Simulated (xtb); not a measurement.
# GFN0-xTB run of Si2PH6F (SMILES F[SiH2][SiH2]P)

What is the electronic atomisation energy of Si2PH6F at GFN0-xTB? 

The results are computed with xtb 6.7.1.

6 further runs of the same task are left out: 6 set aside as unsound or not needed.

## (1) Starting point

The species is Si2PH6F (10 atoms), meant as a singlet with charge 0. SMILES: `F[SiH2][SiH2]P`. The shape is that of a GFN2-xTB optimisation. This is one conformer, not always the lowest.

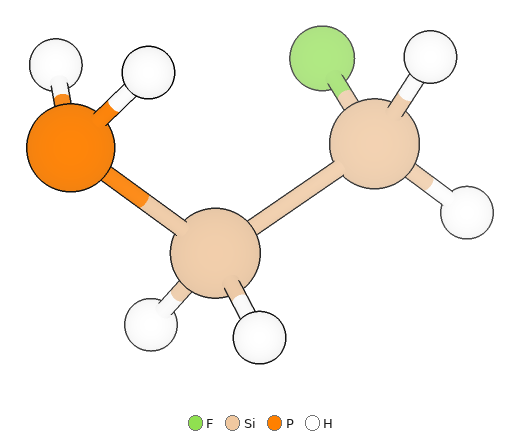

The structure, seen from a chosen angle (fluorine green, silicon light orange, phosphorus orange, hydrogen white).

## (2) Energy and forces at GFN0-xTB

Contents of start.xyz:

```xyz
10

F     -2.23055     0.78335    -0.22325
Si    -0.72704     1.34447    -0.40960
Si     0.69066    -0.48128    -0.61520
P      0.85339    -1.83012     1.17107
H     -0.84573     2.20230    -1.58235
H     -0.55225     2.16217     0.78870
H      2.06509    -0.02179    -0.86517
H      0.33226    -1.38046    -1.72175
H     -0.51164    -1.97029     1.35403
H      0.92582    -0.80836     2.10352
```

Launch:

```sh
$ xtb start.xyz -c 0 --gfn 0 --grad --parallel 1 > start.out 2> xtb.err
```

The program printed:

```text
* xtb version 6.7.1
[...]
          :  # basis functions                  46          :
[...]
          :  # electrons                        26          :
[...]
 Zeroth order Hamiltonian       ...        0 min,  0.000 sec ( 10.989%)
[...]
         ::                     SUMMARY                     ::
         :::::::::::::::::::::::::::::::::::::::::::::::::::::
         :: total energy             -13.300965008969 Eh    ::
         :: gradient norm              0.024808943483 Eh/a0 ::
         :: HOMO-LUMO gap              3.211984060943 eV    ::
         ::.................................................::
         :: H0 energy                -13.322082830536 Eh    ::
         :: repulsion energy           0.110700124085 Eh    ::
         :: electrostat energy        -0.086945326610 Eh    ::
         :: -> Gsolv                   0.000000000000 Eh    ::
         ::    -> Gsasa                0.000000000000 Eh    ::
         ::    -> Gshift               0.000000000000 Eh    ::
         :: dispersion energy         -0.002636975908 Eh    ::
         :: short-range corr.          0.000000000000 Eh    ::
         :: add. restraining           0.000000000000 Eh    ::
         :: total charge              -0.000000000000 e     ::
         :::::::::::::::::::::::::::::::::::::::::::::::::::::
[...]
        13        2.0000           -0.3777190             -10.2783 (HOMO)
        14                         -0.2596808              -7.0663 (LUMO)
[...]
     #   Z          covCN         q      C6AA      α(0)
     1   9 F        0.705    -0.307    12.456     4.067
     2  14 Si       3.483     0.444   142.741    22.355
     3  14 Si       3.700     0.326   143.481    22.141
     4  15 P        2.882     0.031   162.609    22.857
     5   1 H        0.920    -0.104     5.708     3.737
     6   1 H        0.919    -0.105     5.740     3.747
     7   1 H        0.916    -0.118     6.255     3.912
     8   1 H        0.916    -0.107     5.801     3.767
     9   1 H        0.977    -0.025     3.519     2.931
    10   1 H        0.977    -0.035     3.737     3.021
[...]
          | TOTAL ENERGY              -13.300965008969 Eh   |
          | GRADIENT NORM               0.024808943483 Eh/α |
          | HOMO-LUMO GAP               3.211984060943 eV   |
           -------------------------------------------------
[...]
```

Standard error:

```text
normal termination of xtb
```

Wall time 0.042 s (1 thread of Intel Xeon Platinum 8259CL at 2.50GHz (Skylake/Cascade Lake), shared host).

## (3) The F atom: a single-point energy at GFN0-xTB

Contents of .CHRG:

```
0
```

Contents of .UHF:

```
1
```

Contents of geom.xyz:

```xyz
1

F      0.00000000     0.00000000     0.00000000
```

Run the same way, it converges to -3.78100 Eh (log not shown).

## (4) The H atom: a single-point energy at GFN0-xTB

Contents of input.xyz:

```xyz
1
H
H      0.00000     0.00000     0.00000
```

Run the same way, it converges to -0.43814 Eh (log not shown).

## (5) The P atom: a single-point energy at GFN0-xTB

.CHRG is that of step 3.

Contents of .UHF:

```
3
```

Contents of struc.xyz:

```xyz
1
P
P      0.00000000     0.00000000     0.00000000
```

Run the same way, it converges to -2.24288 Eh (log not shown).

## (6) The Si atom: the energy at GFN0-xTB

Contents of struc.xyz:

```xyz
1

Si     0.00000     0.00000     0.00000
```

Run the same way, it converges to -1.64860 Eh (log not shown).

## (7) What came out

Level: GFN0-xTB.

| quantity | value |
| --- | --- |
| molecule: total energy | -13.30097 Eh |
| molecule: dipole moment | 1.54 D |
| molecule: HOMO energy | -10.28 eV |
| molecule: LUMO energy | -7.07 eV |
| molecule: HOMO–LUMO gap | 3.21 eV |
| molecule: dispersion energy | -6.92 kJ/mol |
| molecule: largest force on an atom | 0.762 eV/Å |
| molecule: mean polarisability (D4 model) | 92.5 bohr³ |
| F atom: total energy | -3.78100 Eh |
| F atom: dipole moment | 0.00 D |
| F atom: HOMO energy (partly filled) | -12.10 eV |
| F atom: mean polarisability (D4 model) | 3.6 bohr³ |
| H atom: total energy | -0.43814 Eh |
| H atom: dipole moment | 0.00 D |
| H atom: HOMO energy (partly filled) | -11.92 eV |
| H atom: mean polarisability (D4 model) | 5.0 bohr³ |
| P atom: total energy | -2.24288 Eh |
| P atom: dipole moment | 0.00 D |
| P atom: HOMO energy (partly filled) | -9.87 eV |
| P atom: LUMO energy | -1.63 eV |
| P atom: mean polarisability (D4 model) | 25.9 bohr³ |
| Si atom: total energy | -1.64860 Eh |
| Si atom: dipole moment | 0.00 D |
| Si atom: HOMO energy (partly filled) | -8.28 eV |
| Si atom: LUMO energy | -8.28 eV |
| Si atom: mean polarisability (D4 model) | 38.9 bohr³ |
| electronic atomisation energy | 36.764 eV |

What this shows: The method runs without spin polarisation, so open shells lack the exchange term that lowers high spin: such energies come out too high. The largest force (molecule) is 0.76 eV/Å: the shape isn't a stationary point for this species at this level. Taking the molecule apart into free atoms costs 36.76 eV (848 kcal/mol), before zero-point energy and without spin-orbit coupling. Tight-binding and semi-empirical models aren't fitted to free atoms, so this value can be far from the true one.
